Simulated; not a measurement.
# GaH5Se: the cost of one run

Program: an electronic-structure code. Level of theory: UKS PBE0/def2-TZVP. These are calculated values, not measurements.

### Step 1. The starting structure

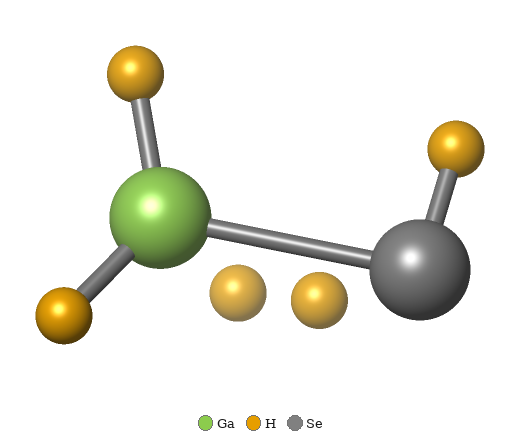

Start, viewed from a chosen angle; gallium green, hydrogen amber, selenium grey.

As a file:

```xyz
7

Ga   -0.9723   -0.2869   -0.3324
H     0.8271   -0.2082   -1.2483
H    -1.5618   -1.7081   -0.5591
H    -1.6893    1.0736   -0.5907
H     1.2597   -0.1597   -0.3718
Se    1.0643   -0.0731    1.6135
H     1.0724    1.3623    1.4888
```

### Step 2. Pulling towards end A

Springs on the bonds that form and break draw the guess towards this end; the thresholds are loose.

Input file input.yaml:

```yaml
crystal:
  periodic: [false, false, false]
  atoms:
    - { symbol: Ga, position_ang: [-0.9723, -0.2869, -0.3324] }
    - { symbol: H, position_ang: [0.8271, -0.2082, -1.2483] }
    - { symbol: H, position_ang: [-1.5618, -1.7081, -0.5591] }
    - { symbol: H, position_ang: [-1.6893, 1.0736, -0.5907] }
    - { symbol: H, position_ang: [1.2597, -0.1597, -0.3718] }
    - { symbol: Se, position_ang: [1.0643, -0.0731, 1.6135] }
    - { symbol: H, position_ang: [1.0724, 1.3623, 1.4888] }
magnetization:
  spin_polarized: true
basis:
  gaussian: { orbitals: def2-TZVP }
hamiltonian:
  xc: pbe0
relax:
  f_tol: 0.15
  max_steps: 25
  restrain:
    - { distance: [0, 5], at: 3.72, k: 30.0 }
    - { distance: [4, 1], at: 1.92, k: 30.0 }
    - { distance: [0, 1], at: 1.53, k: 30.0 }
    - { distance: [4, 5], at: 1.51, k: 30.0 }
```

The run is started by

```sh
$ dft run input.yaml --threads 4 --pin off --max-ram 5120MiB --backend cpu --events-out ev --progress --plain --runs-dir out
```

Q: Estimate wall time and peak memory on 4 threads of Arm Neoverse N1, shared host.

About 34 s, with a peak of 0.39 GiB.
